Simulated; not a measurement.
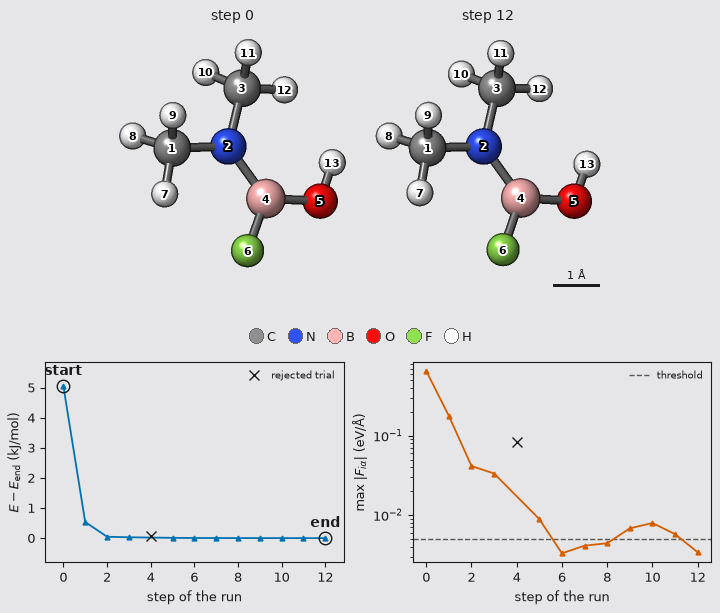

First and last geometry of a relaxation of C2H7BFNO, with the history of the run. A ball-and-stick model, seen at a tilt.

The start comes from PBE-D4/def2-SVP.

Theory: RKS PBE0-D4/def2-TZVP.

The input:
```yaml
crystal:
  periodic: [false, false, false]
  atoms:
    - {symbol: C, position_ang: [-0.413995, -1.237594, 0.858959]}
    - {symbol: N, position_ang: [-0.093755, -0.058457, 0.076007]}
    - {symbol: C, position_ang: [1.268036, -0.016837, -0.405331]}
    - {symbol: B, position_ang: [-1.067080, 0.949235, -0.190533]}
    - {symbol: O, position_ang: [-0.866267, 2.081529, -0.939528]}
    - {symbol: F, position_ang: [-2.306311, 0.801308, 0.328482]}
    - {symbol: H, position_ang: [-1.466433, -1.193411, 1.191451]}
    - {symbol: H, position_ang: [0.235350, -1.317388, 1.761777]}
    - {symbol: H, position_ang: [-0.272749, -2.172603, 0.268005]}
    - {symbol: H, position_ang: [2.003557, -0.065989, 0.431453]}
    - {symbol: H, position_ang: [1.496759, -0.865332, -1.092671]}
    - {symbol: H, position_ang: [1.474893, 0.920246, -0.960660]}
    - {symbol: H, position_ang: [0.028494, 2.140493, -1.312612]}
basis:
  gaussian: {orbitals: def2-TZVP}
hamiltonian: {xc: pbe0, dispersion: d4}
relax: {f_tol: 0.005, max_steps: 150}
```

Run as
```bash
dft run in.yaml --threads 2 --pin off --events-out ev --progress --plain --max-ram 32768MiB --backend cuda --devices 0, --max-vram 18GiB
```

> Read the history and describe the run.

It converged. Over 11 accepted moves (12 points after the start) the energy falls by 5.05 kJ/mol. The largest force component goes from 0.66 to 0.0034 eV/Å. The line search rejected the trial step at point 4 of the run, counted from 0. The forces were under the threshold at step 6 (counted from 0), but the run went on from there. The atom that moves furthest after the best rigid fit is H12 (0.061 Å). By element the largest moves are H 0.061 Å, F 0.026 Å, O 0.021 Å, C 0.015 Å, B 0.013 Å, N 0.010 Å. Near-neighbour distances that change, for instance: C1–H9 1.115 → 1.097 Å, C1–H8 1.115 → 1.097 Å, C3–H12 1.109 → 1.091 Å, N2–B4 1.426 → 1.409 Å. The run took about 50 s of wall time on a shared GPU.

Hardware: one NVIDIA H100 GPU, with 2 threads of AMD EPYC 7R13. The host and GPU were shared with other jobs. The program was a development build.
